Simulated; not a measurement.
# Bi₂Te₂Se quintuple layer bilayer from above and from the side

Bi₂Te₂Se quintuple layer bilayer; a = 4.281 Å in the plane. The picture shows the structure after relaxing cell and atoms with PBE with D4 dispersion.

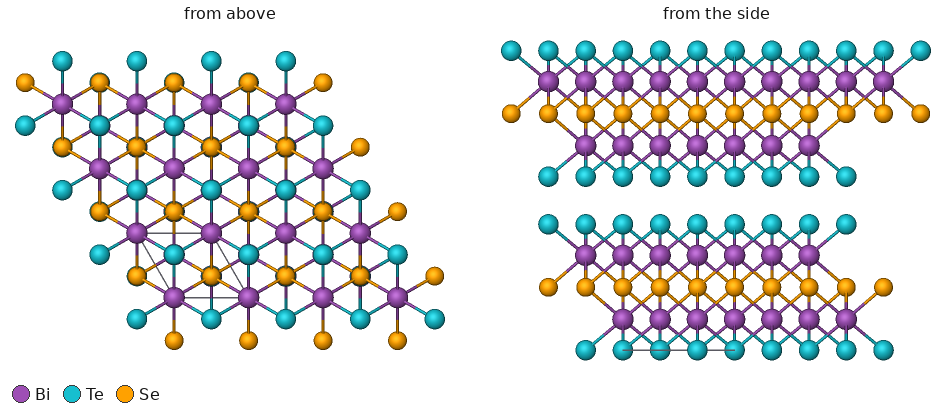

Two layers lie on one another. The gap between them, from the highest nuclei of one to the lowest of the next, measures 2.74 Å, and no bonds cross it. The closest atoms on its two sides are 3.69 Å apart. Each Bi has three Te and three Se neighbours, 3.04–3.08 Å away, at the corners of an octahedron. Seen from above, the upper and lower neighbours of Bi show at different places, turned by about 60°, which tells the octahedron from a prism.

The run (cell relaxation, PBE-D4, Bi2Te2Se, 10 atoms, k-mesh 12×12×1, cutoff 420 eV) took 4.6 min on 4 threads of Intel Xeon Platinum 8488C (Sapphire Rapids), shared host.
